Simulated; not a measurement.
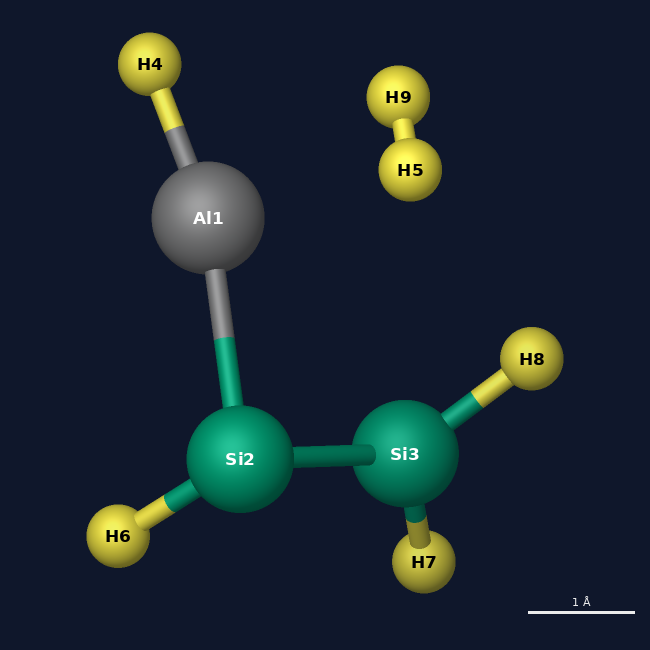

Atoms carry their numbers in the input. The species has charge +1 and is a spin singlet. Computed geometry: PBE-D4/def2-SVP optimisation. No frequency run is at hand to confirm it as a minimum.

List the bonds and their lengths.

| bond | length (Å) |
| --- | --- |
| Al1–Si2 | 2.366 |
| Al1–H4 | 1.583 |
| Si2–Si3 | 2.246 |
| Si2–H6 | 1.514 |
| Si3–H7 | 1.500 |
| Si3–H8 | 1.503 |
| H5–H9 | 0.784 |

The run behind this (9 atoms in its input) took 30 s on 2 threads of Arm Neoverse V1. The host was shared with other jobs. The program was a development build.
